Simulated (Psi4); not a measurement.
**Run report: Si2H5SCl, single-point calculation**

The run: single-point calculation of Si2H5SCl, SMILES [SiH3]S[SiH2]Cl. Method and program: r2SCAN/cc-pVDZ, RKS (Psi4 1.11).

The geometry comes from this level: PBE0-D4/def2-TZVP.

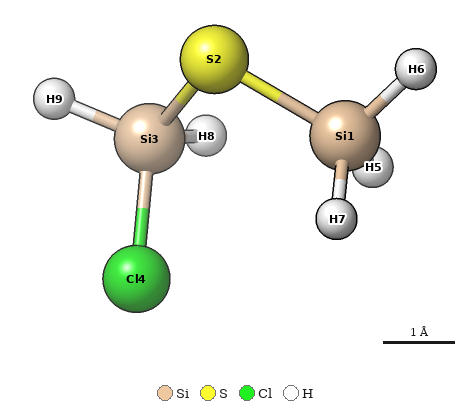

*The structure as given in the input (ball-and-stick view, seen at a tilt; atoms are numbered from 1 in the order of the input).*

## Input (clh5ssi2.py)
```python
import psi4

psi4.set_memory('1600 MB')
psi4.set_num_threads(1)
psi4.core.set_output_file('psi4.out', False)

molecule = psi4.geometry("""
0 1
Si    -0.689100     1.461900    -0.189600
S      0.903000     0.645000     0.996700
Si     0.710600    -1.377300     0.399000
Cl     0.941500    -1.605600    -1.630800
H     -1.802300     0.482300    -0.266900
H     -1.129300     2.695600     0.504100
H     -0.216500     1.790700    -1.554800
H     -0.630100    -1.908000     0.728800
H      1.786100    -2.126800     1.082400
symmetry c1
""")

psi4.set_options(dict(basis='cc-pVDZ', scf_type='df', scf_initial_accelerator='none'))

E = psi4.energy("r2scan")
print(f'total energy {E:.8f} hartree = {E * 27.211386:.5f} eV')
for k, v in sorted(psi4.core.scalar_variables().items()):
    print(f'{k:45s} {v:18.10f}')
```

Hardware: 1 thread of AMD EPYC (Zen 3), 64 GiB of memory available, shared host.

Run as:
```bash
python clh5ssi2.py
```

## What the program printed
```
=> Loading Basis Set <=

    Name: CC-PVDZ
    Role: ORBITAL
    Keyword: BASIS

         ---------------------------------------------------------
                                   SCF
                              RKS Reference
                        1 Threads,   1525 MiB Core
         ---------------------------------------------------------

  ==> Geometry <==

    Molecular point group: c1
    Full point group: C1

    Geometry (in Angstrom), charge = 0, multiplicity = 1:

       Center              X                  Y                   Z               Mass
    ------------   -----------------  -----------------  -----------------  -----------------
         SI          -1.161123206979     1.713717918732    -0.042611512545    27.976926534650
         S            0.430976793021     0.896817918732     1.143688487455    31.972071174400
         SI           0.238576793021    -1.125482081268     0.545988487455    27.976926534650
         CL           0.469476793021    -1.353782081268    -1.483811512545    34.968852682000
         H           -2.274323206979     0.734117918732    -0.119911512545     1.007825032230
         H           -1.601323206979     2.947417918732     0.651088487455     1.007825032230
         H           -0.688523206979     2.042517918732    -1.407811512545     1.007825032230
         H           -1.102123206979    -1.656182081268     0.875788487455     1.007825032230
         H            1.314076793021    -1.874982081268     1.229388487455     1.007825032230

  Running in c1 symmetry.

  Rotational constants: A =      0.13150  B =      0.05322  C =      0.04196 [cm^-1]
  Rotational constants: A =   3942.27201  B =   1595.39121  C =   1258.00872 [MHz]
  Nuclear repulsion =  343.223135545034722

  Charge       = 0
  Multiplicity = 1
  Electrons    = 66
  Nalpha       = 33
  Nbeta        = 33

  ==> Algorithm <==

  SCF Algorithm Type is DF.
  DIIS enabled.
  MOM disabled.
  Fractional occupation disabled.
  Guess Type is SAD.
  Energy threshold   = 1.00e-06
  Density threshold  = 1.00e-06
  Integral threshold = 1.00e-12

  ==> Primary Basis <==

  Basis Set: CC-PVDZ
    Blend: CC-PVDZ
    Number of shells: 47
    Number of basis functions: 97
    Number of Cartesian functions: 101
    Spherical Harmonics?: true
    Max angular momentum: 2

  ==> DFT Potential <==

   => LibXC <=

    Version 7.1.2

   => Composite Functional: R2SCAN <=

    r2SCAN Meta-GGA XC Functional  (0.1021/acs.jpclett.0c02405)

    Deriv               =              1
    GGA                 =           TRUE
    Meta                =           TRUE

    Exchange Hybrid     =          FALSE
    MP2 Hybrid          =          FALSE

   => Exchange Functionals <=

    1.0000   XC_MGGA_X_R2SCAN

   => Correlation Functionals <=

    1.0000   XC_MGGA_C_R2SCAN

   => LibXC Density Thresholds  <==

    XC_MGGA_C_R2SCAN:  1.00E-15
    XC_MGGA_X_R2SCAN:  1.00E-11

   => Molecular Quadrature <=

    Radial Scheme          =       TREUTLER
    Pruning Scheme         =           NONE
    Nuclear Scheme         =       TREUTLER

    Blocking Scheme        =         OCTREE
    BS radius alpha        =              1
    Pruning alpha          =              1
    Radial Points          =             75
    Spherical Points       =            302
    Total Points           =         191868
    Total Blocks           =           1495
    Max Points             =            256
    Max Functions          =             97
    Weights Tolerance      =       1.00E-15

   => Loading Basis Set <=

    Name: (CC-PVDZ AUX)
    Role: JKFIT
    Keyword: DF_BASIS_SCF

  ==> Integral Setup <==

  DFHelper Memory: AOs need 0.043 GiB; user supplied 0.043 GiB.
  SCF_SUBTYPE=INCORE selected. In-core MEM_DF algorithm will be used.
  Using in-core AOs.

  ==> MemDFJK: Density-Fitted J/K Matrices <==

    J tasked:                   Yes
    K tasked:                    No
    wK tasked:                   No
    Memory [MiB]:                44
    Algorithm:                 Core
    Schwarz Cutoff:           1E-12
    Mask sparsity (%):       0.9565
    Fitting Condition:        1E-10

   => Auxiliary Basis Set <=

  Basis Set: (CC-PVDZ AUX)
    Blend: CC-PVDZ-JKFIT
    Number of shells: 189
    Number of basis functions: 563
    Number of Cartesian functions: 645
    Spherical Harmonics?: true
    Max angular momentum: 3

  Cached 50.0% of DFT collocation blocks in 0.580 [GiB].

  Minimum eigenvalue in the overlap matrix is 8.7959866123E-03.
  Reciprocal condition number of the overlap matrix is 2.0571245016E-03.
    Using symmetric orthogonalization.

  ==> Pre-Iterations <==

  SCF Guess: Superposition of Atomic Densities via on-the-fly atomic UHF (no occupation information).

   -------------------------
    Irrep   Nso     Nmo
   -------------------------
     A         97      97
   -------------------------
    Total      97      97
   -------------------------

  ==> Iterations <==

                           Total Energy        Delta E     RMS |[F,P]|

   @DF-RKS iter SAD: -1440.15695732050472   -1.44016e+03   0.00000e+00
   @DF-RKS iter   1: -1440.28846556805706   -1.31508e-01   3.30551e-03 DIIS
   @DF-RKS iter   2: -1440.31452674898333   -2.60612e-02   2.72882e-03 DIIS
   @DF-RKS iter   3: -1440.35837114145215   -4.38444e-02   5.18816e-04 DIIS
   @DF-RKS iter   4: -1440.36013630719344   -1.76517e-03   1.33875e-04 DIIS
   @DF-RKS iter   5: -1440.36024452183847   -1.08215e-04   3.31847e-05 DIIS
   @DF-RKS iter   6: -1440.36025164159628   -7.11976e-06   8.43930e-06 DIIS
   @DF-RKS iter   7: -1440.36025209260538   -4.51009e-07   2.50544e-06 DIIS
   @DF-RKS iter   8: -1440.36025213352741   -4.09220e-08   6.96029e-07 DIIS
  Energy and wave function converged.

  ==> Post-Iterations <==

   Electrons on quadrature grid:
      Ntotal   =   66.0000120554 ; deviation = 1.206e-05

    Orbital Energies [Eh]
    ---------------------

    Doubly Occupied:

       1A   -101.205771     2A    -88.554640     3A    -65.908217
       4A    -65.874612     5A     -9.370683     6A     -7.858978
       7A     -7.113193     8A     -7.107018     9A     -7.106667
      10A     -5.803972    11A     -5.802014    12A     -5.797360
      13A     -5.270776    14A     -5.241277    15A     -3.614947
      16A     -3.612587    17A     -3.610317    18A     -3.584991
      19A     -3.582036    20A     -3.581721    21A     -0.799688
      22A     -0.708133    23A     -0.526822    24A     -0.493420
      25A     -0.381865    26A     -0.378827    27A     -0.370457
      28A     -0.342957    29A     -0.328677    30A     -0.318958
      31A     -0.296985    32A     -0.290145    33A     -0.251861

    Virtual:

      34A     -0.020442    35A     -0.015874    36A     -0.003230
      37A      0.011520    38A      0.036202    39A      0.047530
      40A      0.058329    41A      0.086934    42A      0.203711
      43A      0.210323    44A      0.239644    45A      0.250506
      46A      0.253717    47A      0.259821    48A      0.277776
      49A      0.282605    50A      0.301761    51A      0.318218
      52A      0.351643    53A      0.381487    54A      0.417303
      55A      0.420885    56A      0.447850    57A      0.458773
      58A      0.474908    59A      0.511632    60A      0.533769
      61A      0.556159    62A      0.592605    63A      0.609575
      64A      0.632504    65A      0.636064    66A      0.669563
      67A      0.676219    68A      0.710034    69A      0.726330
      70A      0.747589    71A      0.751776    72A      0.775946
      73A      0.813872    74A      0.819933    75A      0.850178
      76A      0.860427    77A      0.875042    78A      0.905563
      79A      0.967668    80A      1.103257    81A      1.147371
      82A      1.209786    83A      1.277505    84A      1.347564
      85A      1.404462    86A      1.424643    87A      1.487184
      88A      1.516658    89A      1.531060    90A      1.631987
      91A      1.646750    92A      1.665910    93A      1.872653
      94A      1.910361    95A      1.998828    96A      2.007120
      97A      2.034691

    Final Occupation by Irrep:
              A
    DOCC [    33 ]
    NA   [    33 ]
    NB   [    33 ]

  @DF-RKS Final Energy: -1440.36025213352741

   => Energetics <=

    Nuclear Repulsion Energy =            343.2231355450347223
    One-Electron Energy =               -2674.9809518644965465
    Two-Electron Energy =                 989.0047770389292054
    DFT Exchange-Correlation Energy =     -97.6072128529949481
    Empirical Dispersion Energy =           0.0000000000000000
    VV10 Nonlocal Energy =                  0.0000000000000000
    Total Energy =                      -1440.3602521335274105

Computation Completed

Properties will be evaluated at   0.000000,   0.000000,   0.000000 [a0]

Properties computed using the SCF density matrix

 Multipole Moments:

 ------------------------------------------------------------------------------------
     Multipole            Electronic (a.u.)      Nuclear  (a.u.)        Total (a.u.)
 ------------------------------------------------------------------------------------

 L = 1.  Multiply by 2.5417464519 to convert [e a0] to [Debye]
 Dipole X            :          4.1466446           -4.5185840           -0.3719394
 Dipole Y            :         -3.2862510            3.3315543            0.0453033
 Dipole Z            :         -2.3541306            2.5512062            0.1970756
 Magnitude           :                                                    0.4233558

 ------------------------------------------------------------------------------------

	total time  =         38 seconds =       0.63 minutes
```

## Standard output
```
total energy -1440.36025213 hartree = -39194.19880 eV
CURRENT ENERGY                                  -1440.3602521335
CURRENT REFERENCE ENERGY                        -1440.3602521335
DD SOLVATION ENERGY                                 0.0000000000
DFT FUNCTIONAL TOTAL ENERGY                     -1440.3602521335
DFT TOTAL ENERGY                                -1440.3602521335
DFT VV10 ENERGY                                     0.0000000000
DFT XC ENERGY                                     -97.6072128530
GRID ELECTRONS ALPHA                               33.0000060277
GRID ELECTRONS BETA                                33.0000060277
GRID ELECTRONS TOTAL                               66.0000120554
NUCLEAR REPULSION ENERGY                          343.2231355450
ONE-ELECTRON ENERGY                             -2674.9809518645
PCM POLARIZATION ENERGY                             0.0000000000
PE ENERGY                                           0.0000000000
SCF ITERATION ENERGY                            -1440.3602521335
SCF ITERATIONS                                      8.0000000000
SCF TOTAL ENERGY                                -1440.3602521335
TWO-ELECTRON ENERGY                               989.0047770389
XC GRID RADIAL POINTS                              75.0000000000
XC GRID SPHERICAL POINTS                          302.0000000000
XC GRID TOTAL POINTS                           191868.0000000000
```

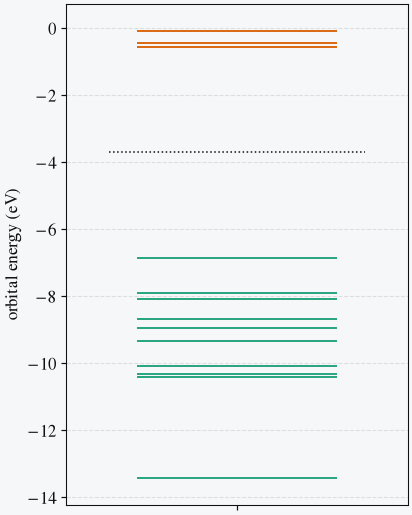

*Orbital energies near the frontier; the dotted line parts filled from empty levels, and levels within 0.02 eV of each other stand side by side.*

Highest filled −6.85 eV, lowest empty −0.56 eV, 6.29 eV apart.

## Summary

- outcome: converged
- total energy: −1440.360252 hartree
- basis functions: 97
- HOMO: −6.85 eV
- LUMO: −0.56 eV
- dipole moment: 1.08 D
- wall time: 41 s
- peak memory: 0.87 GiB
